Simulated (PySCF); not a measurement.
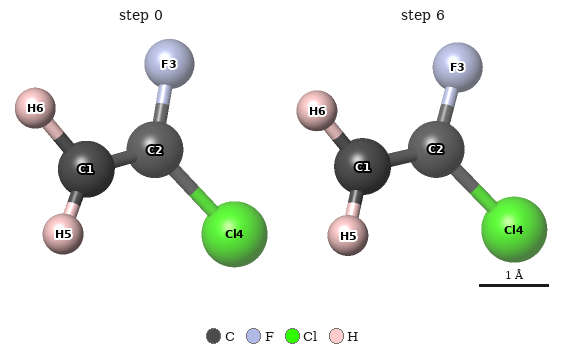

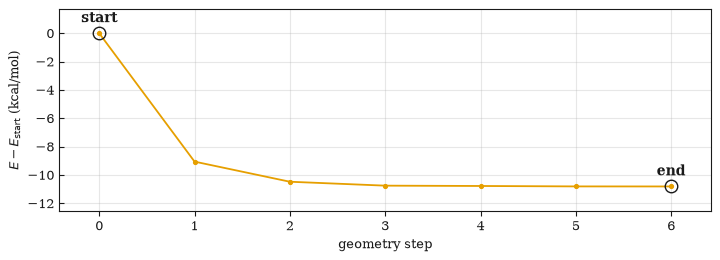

First and last geometry of a relaxation of C2H2ClF, with the history of the run. Style: ball-and-stick. Shown at a tilt.

The start comes from MMFF94s. Its atoms were then displaced at random by about 0.03 Å.

The calculation used PBE0-D3(BJ)/def2-SVP geometry optimisation, gas phase (PySCF). 

Read the history and describe the run.

Answer. It converged. After 6 geometry steps the energy has fallen by 10.8 kcal/mol. The atom that moves furthest after the best rigid fit is F3 (0.11 Å). By element the largest moves are F 0.11 Å, C 0.09 Å, Cl 0.08 Å, H 0.05 Å. Among the contacts that change: C1–H6 1.200 → 1.090 Å, C1–C2 1.264 → 1.327 Å, C2–Cl4 1.779 → 1.718 Å, C2–F3 1.338 → 1.318 Å. Bond angles that change, for instance: C2–C1–H5 129.6° → 120.3°, H5–C1–H6 113.2° → 120.4°, F3–C2–Cl4 118.0° → 112.0°.

```tsv
step	E − E(0), kcal/mol
0	0.00
1	-9.06
2	-10.48
3	-10.75
4	-10.77
5	-10.81
6	-10.81
```

Timing: the PBE0-D3(BJ)/def2-SVP geometry optimisation behind this (6 atoms in its input) took 12 s on one thread of Intel Xeon Platinum 8259CL, with a peak memory of 0.3 GiB. The host was shared, so the time is rough.
